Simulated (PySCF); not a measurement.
BH₆N

```yaml
atoms:
  - { symbol: B, position_ang: [0.2597, -0.2536, 0.8748] }
  - { symbol: H, position_ang: [-0.8244, -0.5405, 0.4132] }
  - { symbol: H, position_ang: [0.3309, 0.8970, 1.2513] }
  - { symbol: H, position_ang: [1.1864, -0.5850, 0.1673] }
  - { symbol: N, position_ang: [0.4039, -1.1599, 2.2311] }
  - { symbol: H, position_ang: [-0.3578, -0.9714, 2.8748] }
  - { symbol: H, position_ang: [1.2753, -0.9588, 2.7114] }
  - { symbol: H, position_ang: [0.3897, -2.1502, 2.0104] }
```

Geometry: PBE0-D3(BJ)/def2-TZVPD.

These are results of wB97M-D3(BJ)/def2-TZVPD, SCF density, gas phase (PySCF 2.14.0), not measurements.

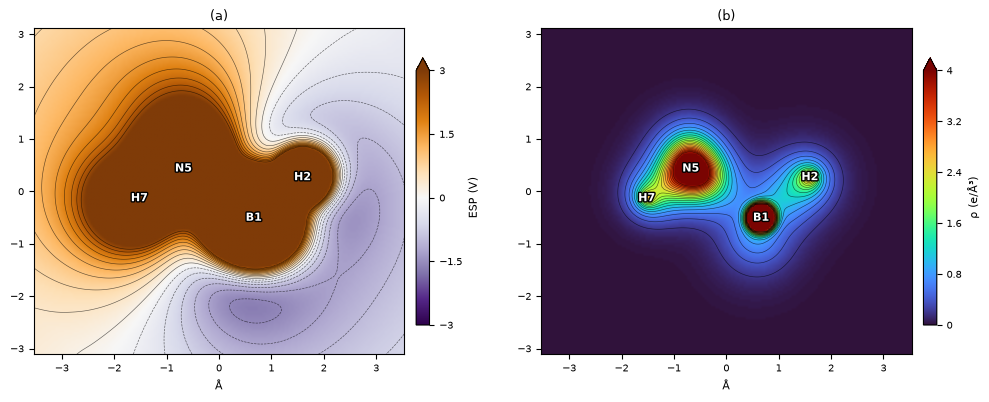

Figure 1. (a) electrostatic potential; (b) total electron density on the plane of atoms H2, B1 and N5.

Q: What do the fields say about this system?

A: The section cuts through B, H and N sites. B–N (1.64 Å): the density is about 1.1 e/Å³ at the midpoint. N–H (1.02 Å): ρ is about 2.9 e/Å³ halfway. B–H (1.21 Å): ρ is about 1.2 e/Å³ halfway. In this plane, outside the dense part of the molecule, the potential is most negative (−1.7 V) near H2 and H3, which lies off the plane.

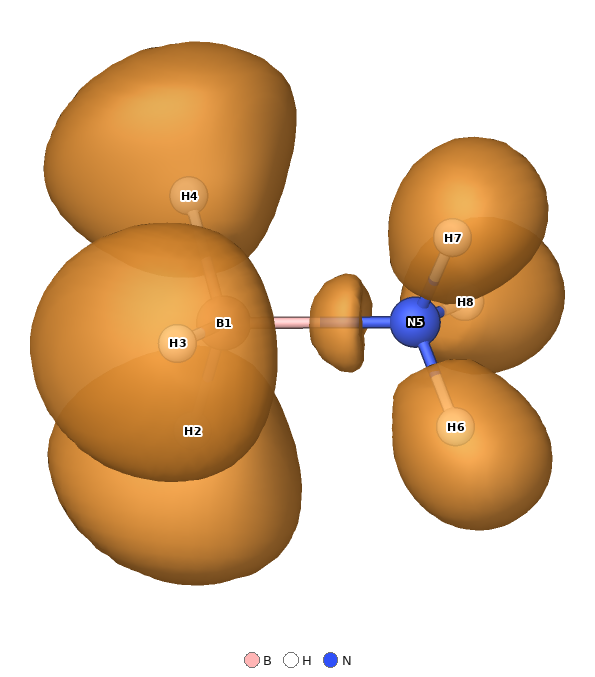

Figure 2. Isosurface of the electron localisation function at 0.85 (orange), seen across its widest extent. Only the valence region is drawn (cores and ρ < 0.01 e/Å³ removed).

Q: Identify the bonds, lone pairs and shells in this picture.

A: The surface consists of one region between bonded B–N atoms (shared pairs) and six regions around hydrogen nuclei. Profiles from the grid: B–N (1.64 Å): the ELF peaks at about 0.95 between the atoms: a shared but strongly polarised pair. N–H (1.01 Å): the ELF climbs to about 1 towards the hydrogen, as it does in any bond to H; a covalent bond by its length.

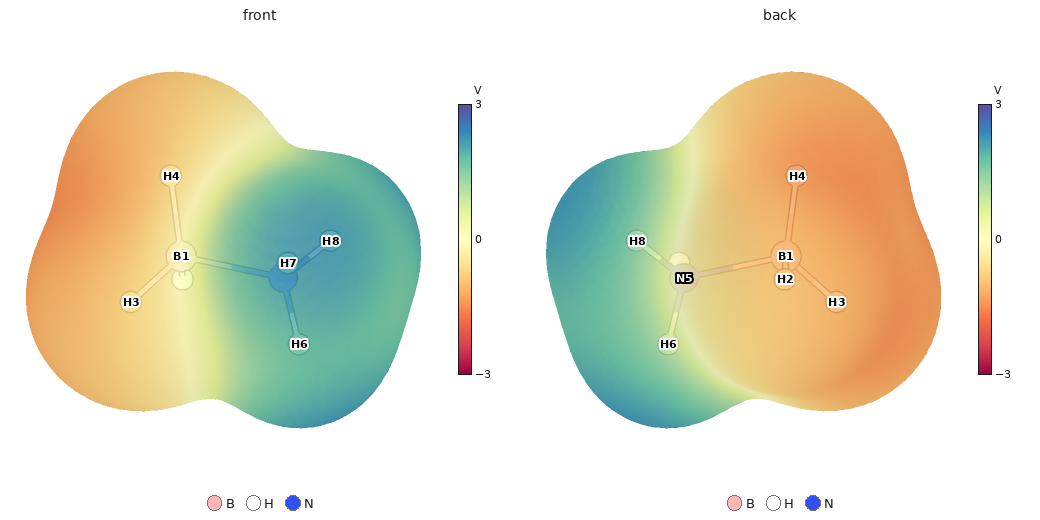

Figure 3. The electrostatic potential painted on the density surface at 0.001 e/bohr³, seen from the front and from behind; the colour scale runs from red (negative) to blue (positive).

Q: Where is the surface potential most negative and most positive?

A: The most negative region (about −1.5 V) lies over H2, the most positive (about +2.2 V) over H6, H7 and H8.

Q: What dipole moment does the calculation give?

A: Its dipole moment is 5.36 D.

Time and hardware: the PySCF run behind this (8 atoms in its input) took 27 s on one thread of Arm Neoverse N1, with a peak memory of 0.64 GiB. The host was shared with other jobs, which can slow a run.
